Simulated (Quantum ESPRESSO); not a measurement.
# 1T-SnI2, 1 layer: a series in biaxial strain, part 4 of 7

Aim: how the results for 1T-SnI2, 1 layer change with biaxial strain.

Quantum ESPRESSO 7.5; plane-wave DFT, PBE, GBRV ultrasoft pseudopotentials.

So far. Step 2 (Variable-cell relaxation of the reference):  The last row is no step: it is a fresh SCF in the final cell with a new plane-wave basis, +14 meV from the row before, a sign that the cell is biased by the basis (Pulay stress). Step 3 (Relaxing the ions, -4 %): The relaxation lowers the energy by 12 meV an atom.

## (6) Bands along a path, -4 %

Bands along a path place the edges.

m0.bands.in

```
&control
  prefix = 'm0.bands'
  outdir = './out'
  pseudo_dir = './pseudo'
  calculation = 'bands'
/
&system
  ibrav = 0
  nat = 3
  ntyp = 2
  ecutwfc = 40
  ecutrho = 200
  occupations = 'smearing'
  smearing = 'fd'
  degauss = 0.002
  nbnd = 20
/
&electrons
  conv_thr = 1e-07
  mixing_beta = 0.4
  electron_maxstep = 120
  mixing_mode = 'plain'
/
ATOMIC_SPECIES
  I   126.9045  i_pbe_v1.uspp.F.UPF
  Sn  118.7100  sn_pbe_v1.4.uspp.F.UPF
CELL_PARAMETERS angstrom
  4.32686041248000 0.00000000000000 0.00000000000000
  -2.16343020672000 3.74717103552000 0.00000000000000
  0.00000000000000 0.00000000000000 16.78885438200000
ATOMIC_POSITIONS crystal
  I   0.666666666700 0.333333333300 0.382271726100
  Sn  0.000000000000 0.000000000000 0.500000000000
  I   0.333333333300 0.666666666700 0.617728273900
K_POINTS crystal_b
4
  0.0000000000 0.0000000000 0.0000000000 12
  0.5000000000 0.0000000000 0.0000000000 12
  0.3333333333 0.3333333333 0.0000000000 12
  0.0000000000 0.0000000000 0.0000000000 1
```

The run is started by

```bash
cp -r out/m0.scf.save out/m0.bands.save
cp out/m0.scf.xml out/m0.bands.xml
OMP_NUM_THREADS=1 mpirun -n 4 pw.x -nk 4 -in m0.bands.in > m0.bands.out
```

The log of the run:

```text
[banner, memory and clock lines left out]
Program PWSCF v.7.5 starts

          URL

     Atomic positions and unit cell read from directory:
     ./out/m0.bands.save/

     Message from routine setup:
     using ibrav=0 with symmetry is DISCOURAGED, use correct ibrav instead

     G-vector sticks info

     bravais-lattice index     =            0
     lattice parameter (alat)  =       8.1766  a.u.
     unit-cell volume          =    1836.9362 (a.u.)^3
     number of atoms/cell      =            3
     number of atomic types    =            2
     number of electrons       =        28.00
     number of Kohn-Sham states=           20
     kinetic-energy cutoff     =      40.0000  Ry
     charge density cutoff     =     200.0000  Ry
     Exchange-correlation=  SLA  PW   PBX  PBC
                           (   1   4   3   4   0   0   0)

     celldm(1)=   8.176581  celldm(2)=   0.000000  celldm(3)=   0.000000
     celldm(4)=   0.000000  celldm(5)=   0.000000  celldm(6)=   0.000000

     crystal axes: (cart. coord. in units of alat)
               a(1) = (   1.000000   0.000000   0.000000 )
               a(2) = (  -0.500000   0.866025   0.000000 )
               a(3) = (   0.000000   0.000000   3.880147 )

     reciprocal axes: (cart. coord. in units 2 pi/alat)
               b(1) = (  1.000000  0.577350 -0.000000 )
               b(2) = (  0.000000  1.154701  0.000000 )
               b(3) = (  0.000000 -0.000000  0.257722 )

     PseudoPot. # 1 for I  read from file:
     ./pseudo/i_pbe_v1.uspp.F.UPF
     Pseudo is Ultrasoft + core correction, Zval =  7.0
     Generated by new atomic code, or converted to UPF format
     Using radial grid of  893 points,  6 beta functions with:
                l(1) =   0
                l(2) =   0
                l(3) =   1
                l(4) =   1
                l(5) =   2
                l(6) =   2
     Q(r) pseudized with  8 coefficients,  rinner =    1.500   1.500   1.500
                                                       1.500   1.500

     PseudoPot. # 2 for Sn read from file:
     ./pseudo/sn_pbe_v1.4.uspp.F.UPF
     Pseudo is Ultrasoft + core correction, Zval = 14.0
     Generated by new atomic code, or converted to UPF format
     Using radial grid of  891 points,  6 beta functions with:
                l(1) =   0
                l(2) =   0
                l(3) =   1
                l(4) =   1
                l(5) =   2
                l(6) =   2
     Q(r) pseudized with  8 coefficients,  rinner =    1.350   1.350   1.350
                                                       1.350   1.350

     atomic species   valence    mass     pseudopotential
     I                 7.00   126.90450     I ( 1.00)
     Sn               14.00   118.71000     Sn( 1.00)

     12 Sym. Ops., with inversion, found

   Cartesian axes

     site n.     atom                  positions (alat units)
         1        I      tau(   1) = (   0.5000000   0.2886751   1.4832705  )
         2        Sn     tau(   2) = (   0.0000000   0.0000000   1.9400735  )
         3        I      tau(   3) = (  -0.0000000   0.5773503   2.3968765  )

     number of k points=    37  Fermi-Dirac smearing, width (Ry)=  0.0020
                       cart. coord. in units 2pi/alat
        k(    1) = (   0.0000000   0.0000000   0.0000000), wk =   0.0540541
        k(    2) = (   0.0416667   0.0240563   0.0000000), wk =   0.0540541
        k(    3) = (   0.0833333   0.0481125   0.0000000), wk =   0.0540541
        k(    4) = (   0.1250000   0.0721688   0.0000000), wk =   0.0540541
        k(    5) = (   0.1666667   0.0962250   0.0000000), wk =   0.0540541
        k(    6) = (   0.2083333   0.1202813   0.0000000), wk =   0.0540541
        k(    7) = (   0.2500000   0.1443376   0.0000000), wk =   0.0540541
        k(    8) = (   0.2916667   0.1683938   0.0000000), wk =   0.0540541
        k(    9) = (   0.3333333   0.1924501   0.0000000), wk =   0.0540541
        k(   10) = (   0.3750000   0.2165064   0.0000000), wk =   0.0540541
        k(   11) = (   0.4166667   0.2405626   0.0000000), wk =   0.0540541
        k(   12) = (   0.4583333   0.2646189   0.0000000), wk =   0.0540541
        k(   13) = (   0.5000000   0.2886751   0.0000000), wk =   0.0540541
        k(   14) = (   0.4861111   0.3127314   0.0000000), wk =   0.0540541
        k(   15) = (   0.4722222   0.3367877   0.0000000), wk =   0.0540541
        k(   16) = (   0.4583333   0.3608439   0.0000000), wk =   0.0540541
        k(   17) = (   0.4444444   0.3849002   0.0000000), wk =   0.0540541
        k(   18) = (   0.4305556   0.4089564   0.0000000), wk =   0.0540541
        k(   19) = (   0.4166667   0.4330127   0.0000000), wk =   0.0540541
        k(   20) = (   0.4027778   0.4570690   0.0000000), wk =   0.0540541
        k(   21) = (   0.3888889   0.4811252   0.0000000), wk =   0.0540541
        k(   22) = (   0.3750000   0.5051815   0.0000000), wk =   0.0540541
        k(   23) = (   0.3611111   0.5292377   0.0000000), wk =   0.0540541
        k(   24) = (   0.3472222   0.5532940   0.0000000), wk =   0.0540541
        k(   25) = (   0.3333333   0.5773503   0.0000000), wk =   0.0540541
        k(   26) = (   0.3055556   0.5292377   0.0000000), wk =   0.0540541
        k(   27) = (   0.2777778   0.4811252   0.0000000), wk =   0.0540541
        k(   28) = (   0.2500000   0.4330127   0.0000000), wk =   0.0540541
        k(   29) = (   0.2222222   0.3849002   0.0000000), wk =   0.0540541
        k(   30) = (   0.1944444   0.3367877   0.0000000), wk =   0.0540541
        k(   31) = (   0.1666667   0.2886751   0.0000000), wk =   0.0540541
        k(   32) = (   0.1388889   0.2405626   0.0000000), wk =   0.0540541
        k(   33) = (   0.1111111   0.1924501   0.0000000), wk =   0.0540541
        k(   34) = (   0.0833333   0.1443376   0.0000000), wk =   0.0540541
        k(   35) = (   0.0555556   0.0962250   0.0000000), wk =   0.0540541
        k(   36) = (   0.0277778   0.0481125   0.0000000), wk =   0.0540541
        k(   37) = (   0.0000000   0.0000000   0.0000000), wk =   0.0540541

     Dense  grid:    87935 G-vectors     FFT dimensions: (  40,  40, 144)

     Smooth grid:    62947 G-vectors     FFT dimensions: (  36,  36, 128)

     Check: negative core charge=   -0.000002

     The potential is recalculated from file :
     ./out/m0.bands.save/charge-density

     negative rho (up, down):  4.458E-05 0.000E+00
     Starting wfcs are   17 randomized atomic wfcs +    3 random wfcs

     Band Structure Calculation
     Davidson diagonalization with overlap

     ethr =  3.57E-10,  avg # of iterations = 66.8

     End of band structure calculation

          k = 0.0000 0.0000 0.0000 (  7845 PWs)   bands (ev):

[...]
k = 0.2083 0.1203 0.0000 (  7834 PWs)   bands (ev):

   -22.3306 -22.3249 -22.3165 -22.3140 -22.3130 -13.6067 -13.2748  -7.5985
    -3.8170  -3.4417  -3.0697  -2.9078  -2.3378  -1.4040   1.2475   1.9327
     2.0353   4.0388   4.1910   4.5813

          k = 0.2500 0.1443 0.0000 (  7832 PWs)   bands (ev):

   -22.3312 -22.3234 -22.3175 -22.3141 -22.3121 -13.5354 -13.2330  -7.6185
    -4.1164  -3.5979  -3.0852  -3.0283  -2.3843  -1.5394   1.2521   1.9804
     2.1327   4.0449   4.2539   4.6047

          k = 0.2917 0.1684 0.0000 (  7840 PWs)   bands (ev):

   -22.3319 -22.3219 -22.3185 -22.3143 -22.3111 -13.4596 -13.1919  -7.6497
    -4.3834  -3.7510  -3.1392  -3.0633  -2.4330  -1.7084   1.2694   2.0122
     2.1392   3.8933   4.4178   4.7970

          k = 0.3333 0.1925 0.0000 (  7848 PWs)   bands (ev):

   -22.3326 -22.3205 -22.3193 -22.3144 -22.3102 -13.3839 -13.1551  -7.6903
    -4.6108  -3.8660  -3.2357  -3.0406  -2.4790  -1.8805   1.2877   2.0294
     2.0868   3.7305   4.6359   5.0468

          k = 0.3750 0.2165 0.0000 (  7830 PWs)   bands (ev):

   -22.3333 -22.3200 -22.3194 -22.3145 -22.3095 -13.3132 -13.1261  -7.7348
    -4.7935  -3.9367  -3.3143  -3.0319  -2.5187  -2.0300   1.3010   2.0124
     2.0360   3.5916   4.8933   5.3172

          k = 0.4167 0.2406 0.0000 (  7846 PWs)   bands (ev):

   -22.3338 -22.3206 -22.3186 -22.3145 -22.3089 -13.2532 -13.1077  -7.7755
    -4.9274  -3.9700  -3.3722  -3.0410  -2.5491  -2.1391   1.3084   1.9435
     2.0366   3.4864   5.1844   5.5877

          k = 0.4583 0.2646 0.0000 (  7864 PWs)   bands (ev):

   -22.3342 -22.3209 -22.3181 -22.3144 -22.3085 -13.2107 -13.0999  -7.8040
    -5.0091  -3.9797  -3.4076  -3.0586  -2.5682  -2.2019   1.3116   1.8967
     2.0352   3.4207   5.5010   5.8272

          k = 0.5000 0.2887 0.0000 (  7858 PWs)   bands (ev):

   -22.3343 -22.3210 -22.3179 -22.3144 -22.3084 -13.1946 -13.0986  -7.8143
    -5.0366  -3.9808  -3.4196  -3.0675  -2.5747  -2.2218   1.3123   1.8803
     2.0345   3.3983   5.7682   5.8808

          k = 0.4861 0.3127 0.0000 (  7854 PWs)   bands (ev):

   -22.3342 -22.3209 -22.3180 -22.3145 -22.3084 -13.1934 -13.0980  -7.8136
    -5.0322  -3.9809  -3.4483  -3.0662  -2.5907  -2.2006   1.3280   1.8884
     2.0228   3.4195   5.7737   5.8850

          k = 0.4722 0.3368 0.0000 (  7842 PWs)   bands (ev):

   -22.3339 -22.3209 -22.3182 -22.3146 -22.3084 -13.1898 -13.0962  -7.8116
    -5.0191  -3.9816  -3.5269  -3.0623  -2.6365  -2.1448   1.3713   1.9139
     1.9898   3.4827   5.7898   5.8972

          k = 0.4583 0.3608 0.0000 (  7850 PWs)   bands (ev):

   -22.3335 -22.3207 -22.3186 -22.3147 -22.3084 -13.1840 -13.0934  -7.8084
    -4.9973  -3.9842  -3.6386  -3.0563  -2.7059  -2.0709   1.4318   1.9403
     1.9597   3.5877   5.8160   5.9169

          k = 0.4444 0.3849 0.0000 (  7862 PWs)   bands (ev):

   -22.3329 -22.3205 -22.3191 -22.3149 -22.3084 -13.1762 -13.0897  -7.8044
    -4.9670  -3.9907  -3.7675  -3.0486  -2.7899  -1.9944   1.4961   1.8811
     2.0287   3.7337   5.8512   5.9430

          k = 0.4306 0.4090 0.0000 (  7870 PWs)   bands (ev):

   -22.3322 -22.3203 -22.3197 -22.3152 -22.3085 -13.1665 -13.0856  -7.8000
    -4.9284  -4.0042  -3.9014  -3.0401  -2.8782  -1.9261   1.5529   1.8196
     2.1194   3.9196   5.8933   5.9736

          k = 0.4167 0.4330 0.0000 (  7874 PWs)   bands (ev):

   -22.3313 -22.3204 -22.3200 -22.3155 -22.3085 -13.1555 -13.0815  -7.7957
    -4.8817  -4.0320  -4.0281  -3.0319  -2.9607  -1.8722   1.5975   1.7621
     2.2233   4.1434   5.9379   6.0059

          k = 0.4028 0.4571 0.0000 (  7854 PWs)   bands (ev):

   -22.3304 -22.3211 -22.3197 -22.3159 -22.3086 -13.1434 -13.0777  -7.7918
    -4.8273  -4.1531  -4.0655  -3.0284  -3.0253  -1.8351   1.6302   1.7136
     2.3276   4.4021   5.9718   6.0352

          k = 0.3889 0.4811 0.0000 (  7856 PWs)   bands (ev):

   -22.3295 -22.3220 -22.3193 -22.3162 -22.3086 -13.1307 -13.0749  -7.7888
    -4.7659  -4.2603  -4.1172  -3.0756  -3.0219  -1.8139   1.6524   1.6772
     2.4202   4.6908   5.9765   6.0551

          k = 0.3750 0.5052 0.0000 (  7840 PWs)   bands (ev):

   -22.3285 -22.3229 -22.3189 -22.3166 -22.3086 -13.1180 -13.0736  -7.7869
    -4.6982  -4.3507  -4.1809  -3.1006  -3.0234  -1.8057   1.6540   1.6655
     2.4926   5.0017   5.9839   6.0577

          k = 0.3611 0.5292 0.0000 (  7850 PWs)   bands (ev):

   -22.3275 -22.3238 -22.3186 -22.3170 -22.3086 -13.1058 -13.0745  -7.7860
    -4.6260  -4.4221  -4.2505  -3.1054  -3.0314  -1.8057   1.6439   1.6700
     2.5414   5.3182   6.0111   6.0385

          k = 0.3472 0.5533 0.0000 (  7864 PWs)   bands (ev):

   -22.3265 -22.3247 -22.3182 -22.3174 -22.3087 -13.0946 -13.0781  -7.7858
    -4.5542  -4.4734  -4.3159  -3.0941  -3.0473  -1.8091   1.6451   1.6665
     2.5678   5.5934   6.0159   6.0480

          k = 0.3333 0.5774 0.0000 (  7884 PWs)   bands (ev):

   -22.3256 -22.3256 -22.3178 -22.3178 -22.3087 -13.0850 -13.0850  -7.7859
    -4.5046  -4.5046  -4.3502  -3.0711  -3.0711  -1.8111   1.6556   1.6556
     2.5755   5.7021   6.0496   6.0496

          k = 0.3056 0.5292 0.0000 (  7848 PWs)   bands (ev):

   -22.3272 -22.3240 -22.3185 -22.3171 -22.3087 -13.1104 -13.0724  -7.7839
    -4.5553  -4.5099  -4.2269  -3.1370  -3.0051  -1.7984   1.6181   1.6932
     2.5536   5.5418   5.7794   5.9571

          k = 0.2778 0.4811 0.0000 (  7848 PWs)   bands (ev):

   -22.3286 -22.3229 -22.3189 -22.3166 -22.3087 -13.1531 -13.0713  -7.7735
    -4.6082  -4.4522  -4.0316  -3.2051  -2.9324  -1.7571   1.5773   1.7342
     2.5040   5.3181   5.4090   5.6940

          k = 0.2500 0.4330 0.0000 (  7836 PWs)   bands (ev):

   -22.3296 -22.3222 -22.3191 -22.3161 -22.3089 -13.2133 -13.0837  -7.7508
    -4.5949  -4.3547  -3.8278  -3.2375  -2.8683  -1.6924   1.5565   1.7584
     2.4391   5.0714   5.1129   5.4413

          k = 0.2222 0.3849 0.0000 (  7828 PWs)   bands (ev):

   -22.3302 -22.3221 -22.3190 -22.3157 -22.3094 -13.2884 -13.1096  -7.7165
    -4.5055  -4.2406  -3.6332  -3.1998  -2.8185  -1.6142   1.5696   1.7512
     2.3644   4.7975   4.9137   5.2559

          k = 0.1944 0.3368 0.0000 (  7838 PWs)   bands (ev):

   -22.3305 -22.3225 -22.3187 -22.3152 -22.3101 -13.3738 -13.1470  -7.6764
    -4.3394  -4.1175  -3.4670  -3.0815  -2.7762  -1.5301   1.6113   1.7078
     2.2862   4.5965   4.6949   5.1666

          k = 0.1667 0.2887 0.0000 (  7838 PWs)   bands (ev):

   -22.3305 -22.3234 -22.3180 -22.3148 -22.3111 -13.4636 -13.1925  -7.6385
    -4.1022  -3.9700  -3.3508  -2.9054  -2.7245  -1.4456   1.6358   1.6535
     2.2121   4.4555   4.4648   4.9320

          k = 0.1389 0.2406 0.0000 (  7832 PWs)   bands (ev):

   -22.3303 -22.3245 -22.3171 -22.3144 -22.3122 -13.5516 -13.2418  -7.6097
    -3.8063  -3.7770  -3.2941  -2.7116  -2.6509  -1.3676   1.5549   1.6561
     2.1387   4.2420   4.3273   4.8348

          k = 0.1111 0.1925 0.0000 (  7827 PWs)   bands (ev):

   -22.3300 -22.3258 -22.3160 -22.3140 -22.3133 -13.6319 -13.2900  -7.5928
    -3.5284  -3.4857  -3.2657  -2.5637  -2.5372  -1.3139   1.4958   1.5952
     2.0370   4.0374   4.1994   4.9184

          k = 0.0833 0.1443 0.0000 (  7841 PWs)   bands (ev):

   -22.3297 -22.3271 -22.3150 -22.3142 -22.3137 -13.6995 -13.3326  -7.5865
    -3.3548  -3.2302  -3.0526  -2.4802  -2.4041  -1.3167   1.4605   1.4913
     1.8973   3.8576   4.1103   5.0754

          k = 0.0556 0.0962 0.0000 (  7853 PWs)   bands (ev):

   -22.3295 -22.3282 -22.3149 -22.3142 -22.3135 -13.7506 -13.3660  -7.5867
    -3.3670  -2.9044  -2.7267  -2.4078  -2.3178  -1.4043   1.2484   1.5529
     1.7761   3.7085   4.0608   4.9559

          k = 0.0278 0.0481 0.0000 (  7843 PWs)   bands (ev):

   -22.3293 -22.3290 -22.3153 -22.3136 -22.3134 -13.7823 -13.3871  -7.5889
    -3.3839  -2.5991  -2.5008  -2.3305  -2.2758  -1.5575   1.0338   1.6428
     1.7078   3.6024   4.0347   4.8580

          k = 0.0000 0.0000 0.0000 (  7845 PWs)   bands (ev):

   -22.3292 -22.3292 -22.3155 -22.3134 -22.3134 -13.7931 -13.3944  -7.5901
    -3.3904  -2.4425  -2.4425  -2.2727  -2.2727  -1.6537   0.9419   1.6866
     1.6866   3.5621   4.0261   4.8214

     XML data file, pseudopotentials, collected wavefunctions

                                        0.00s GPU  (     530 calls)
```

The job ended after 32 s (4 MPI ranks of Arm Neoverse V1, shared host; peak memory 0.37 GiB).

Read from the output:

```
valence top, on the run's zero       : -1.314 eV
conduction bottom, on the run's zero : 0.9419 eV
gap by band count                    : 2.256 eV
```

Band numbers count within the set of bands kept for display. Electronic bands along the path, in eV, zero at the highest filled level of the SCF mesh; v1 is the highest filled band, c1 the lowest empty one:

```
point     v4     v3     v2     v1    c1    c2    c3    c4
    Γ  -1.11  -0.94  -0.94  -0.32  2.28  3.02  3.02  4.90
    M  -2.09  -1.73  -1.24  -0.89  2.65  3.21  3.37  4.73
    K  -3.02  -1.74  -1.74  -0.48  2.99  2.99  3.91  7.04
    Γ  -1.11  -0.94  -0.94  -0.32  2.28  3.02  3.02  4.90
```

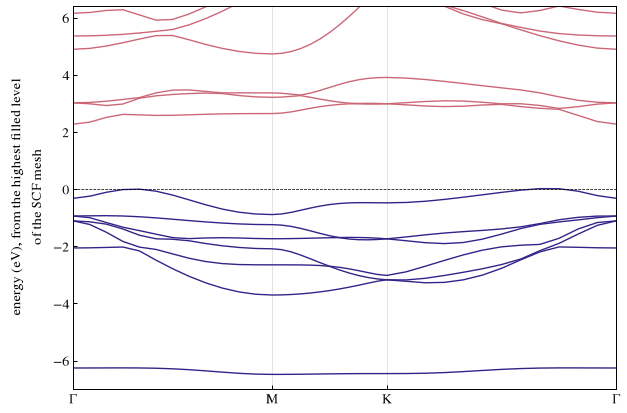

Electronic bands along the path; lines of filled and empty bands in two colours.

Along this path the valence top lies between K and Γ and the conduction bottom at Γ.

[end of part 4 of 7]

[Logs are printed without paths, hosts, clocks, repeated set-up lines and the standing remarks that a program may print on its own settings, such as how far it seeks lower states.]

[Hosts, paths, dates, database ids (printed as entryN), source tags and the programs' standing remarks are cut or masked in the printed files.]

[Maps of the electrostatic potential energy from the unnamed code leave out the sawtooth potential of an applied field or a dipole correction, so their vacuum need not be flat; planar profiles and work functions include it.]
